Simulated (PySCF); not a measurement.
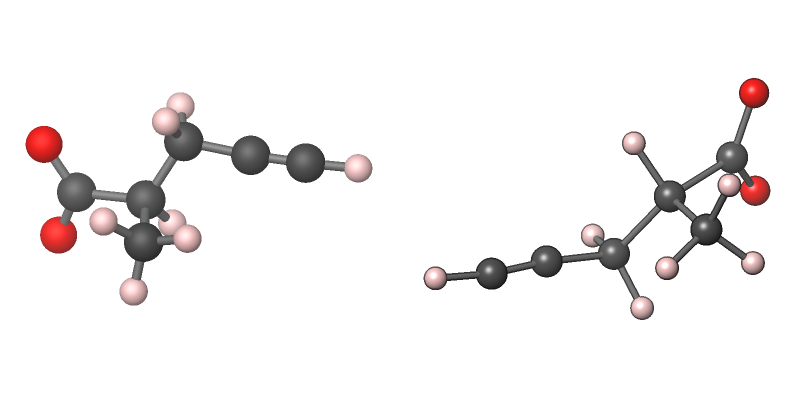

Both panels show the same species. Colours: carbon dark grey, oxygen red, hydrogen pink.

State: charge −1, singlet. Geometry: a frame of a GFN2-xTB molecular-dynamics simulation, not a minimum.

Question: Count the atoms of each element.

Answer: C6H7O2(-), 15 atoms: 6 carbon, 7 hydrogen and 2 oxygen.

Question: Describe its rings.

Answer: It has no ring.

Question: Give a SMILES string for it.

Answer: C#CC[C@@H](C)C(=O)[O-]

Question: Name functional groups in it.

Answer: Among them: alkyne.

Question: How many bonds of each kind are drawn?

Answer: 7 C–H, 5 C–C, 2 C–O.

The PBE0/pcSseg-1 NMR shielding run behind this (15 atoms in its input) took 65 s of wall time on one thread (processor not recorded).
